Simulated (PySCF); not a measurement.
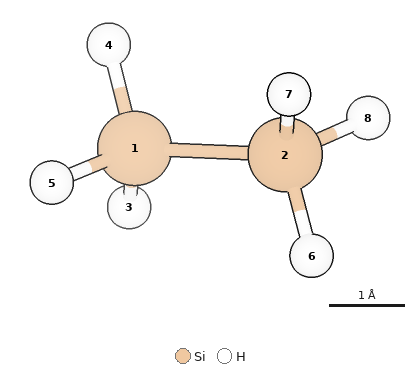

The starting structure (ball-and-stick view, seen at a tilt; atoms are numbered from 1 in the order of the input). Bond lengths as drawn: H–Si 1.46 to 1.49 Å and Si–Si 2.28 Å.

**Geometry relaxation of Si$_{2}$H$_{6}$**

The run: geometry relaxation of Si$_{2}$H$_{6}$ (disilane). Method and program: PBE0-D3(BJ)/def2-SVP geometry optimisation, gas phase (PySCF 2.14.0).

## Input file
```
{"job": {"xc": "PBE0", "basis": "def2-SVP", "d3": "d3bj", "grid": 1, "shake": 0.01, "kind": "geom"}, "charge": 0, "multiplicity": 1}
Si    -1.124450     0.091380    -0.016820
Si     1.142810    -0.117720     0.012050
H     -1.805370    -0.788770    -0.990070
H     -1.536170     1.474200    -0.387570
H     -1.759860    -0.173100     1.269620
H      1.562020    -1.466850     0.371830
H      1.799100     0.783070     0.979890
H      1.777050     0.178640    -1.291400
```

The first line tells a small driver script what to run in PySCF; the rest is the geometry in Å.

Hardware: 1 CPU thread, shared host.

Run as:
```bash
OMP_NUM_THREADS=1 python <driver script> task.json out
```

## Output
```
step   0  E = -582.13483875  max force = 0.015138
step   1  E = -582.13877136  max force = 0.001928
step   2  E = -582.13883833  max force = 0.000818
step   3  E = -582.13884868  max force = 0.000102
optimisation converged
```

## Trajectory as extended XYZ (Å, eV, eV/Å), 4 frames, from step=0 to step=3
```
8
Properties=species:S:1:pos:R:3:forces:R:3 step=0 energy=-15840.69581
Si   -1.1244    0.0914   -0.0168   -0.7784   0.4681  -0.4290
Si    1.1428   -0.1177    0.0120    0.7242   0.1880  -0.1150
H    -1.8054   -0.7888   -0.9901    0.0569  -0.3139  -0.2863
H    -1.5362    1.4742   -0.3876    0.1145   0.1968  -0.0509
H    -1.7599   -0.1731    1.2696   -0.1106  -0.1904   0.7378
H     1.5620   -1.4668    0.3718    0.0784  -0.7550   0.1955
H     1.7991    0.7831    0.9799   -0.0265   0.3174   0.3263
H     1.7771    0.1786   -1.2914   -0.0584   0.0890  -0.3783
8
Properties=species:S:1:pos:R:3:forces:R:3 step=1 energy=-15840.80283
Si   -1.1824    0.1626   -0.0541    0.0992  -0.0184   0.0467
Si    1.1474   -0.1049    0.0051   -0.0778   0.0108   0.0160
H    -1.7664   -0.7723   -1.0605   -0.0615  -0.0152  -0.0199
H    -1.5127    1.5700   -0.4371   -0.0228  -0.0109  -0.0006
H    -1.7652   -0.1283    1.2926   -0.0268   0.0026  -0.0260
H     1.5191   -1.5057    0.3789   -0.0118   0.0304  -0.0080
H     1.7229    0.8384    1.0119    0.0500  -0.0025  -0.0086
H     1.7080    0.2057   -1.3449    0.0515   0.0032   0.0005
8
Properties=species:S:1:pos:R:3:forces:R:3 step=2 energy=-15840.80465
Si   -1.1825    0.1599   -0.0543    0.0421  -0.0132   0.0008
Si    1.1486   -0.1002    0.0053   -0.0343   0.0191  -0.0021
H    -1.7776   -0.7732   -1.0598   -0.0111   0.0026   0.0041
H    -1.5210    1.5652   -0.4366   -0.0134   0.0007  -0.0028
H    -1.7720   -0.1302    1.2888   -0.0081  -0.0038  -0.0030
H     1.5158   -1.5003    0.3791   -0.0046  -0.0051   0.0020
H     1.7365    0.8380    1.0107    0.0136  -0.0016  -0.0066
H     1.7227    0.2064   -1.3412    0.0159   0.0012   0.0075
8
Properties=species:S:1:pos:R:3:forces:R:3 step=3 energy=-15840.80493
Si   -1.1817    0.1590   -0.0554    0.0049   0.0053  -0.0044
Si    1.1488   -0.0968    0.0054   -0.0034   0.0039  -0.0020
H    -1.7797   -0.7744   -1.0592    0.0033  -0.0013   0.0005
H    -1.5283    1.5628   -0.4377   -0.0043  -0.0022  -0.0003
H    -1.7733   -0.1332    1.2865    0.0023  -0.0031   0.0021
H     1.5116   -1.4980    0.3803   -0.0037  -0.0034   0.0020
H     1.7420    0.8388    1.0101   -0.0007   0.0008  -0.0003
H     1.7312    0.2073   -1.3381    0.0016   0.0002   0.0023
```

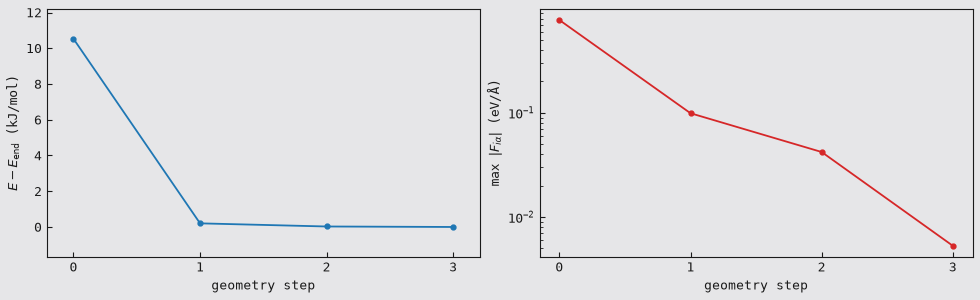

Progress of the relaxation, step by step (steps are counted from 0).

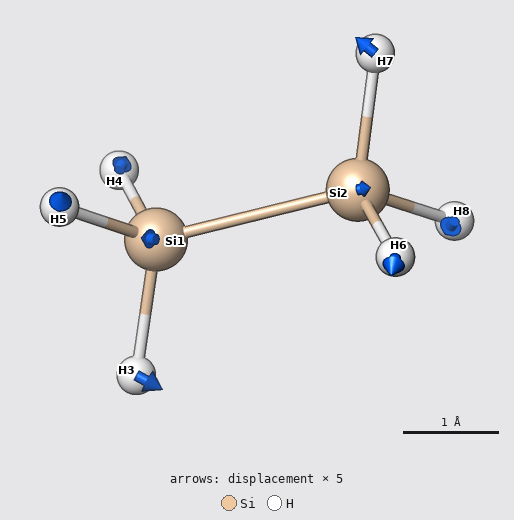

The starting structure with the displacements as blue arrows, magnified 5 times (ball-and-stick view, seen at a tilt). The two geometries are laid on each other by the best rigid fit. The atom that moves furthest after the best rigid fit is H3 (0.065 Å). By element the largest moves are H 0.065 Å, Si 0.043 Å. Among the contacts that change: Si1–Si2 2.277 → 2.345 Å, Si1–H5 1.459 → 1.495 Å, Si1–H3 1.478 → 1.495 Å, Si1–H4 1.490 → 1.496 Å. Among the angles that change: Si2–Si1–H3 114.3° → 110.3°, H3–Si1–H4 105.2° → 108.8°, Si1–Si2–H7 113.3° → 110.1°. Over 3 geometry steps the energy falls by 10.5 kJ/mol. The largest force component goes from 0.78 to 0.0053 eV/Å. (Atoms are counted from 1 in the order of the input.)

## Key numbers

- outcome: converged
- total energy: −582.138849 hartree
- dipole moment: 0.01 D
- point group: D3d
- wall time: 8.3 s
- peak memory: 0.3 GiB

Hardware: one thread of Arm Neoverse N1. The machine was shared with other jobs.
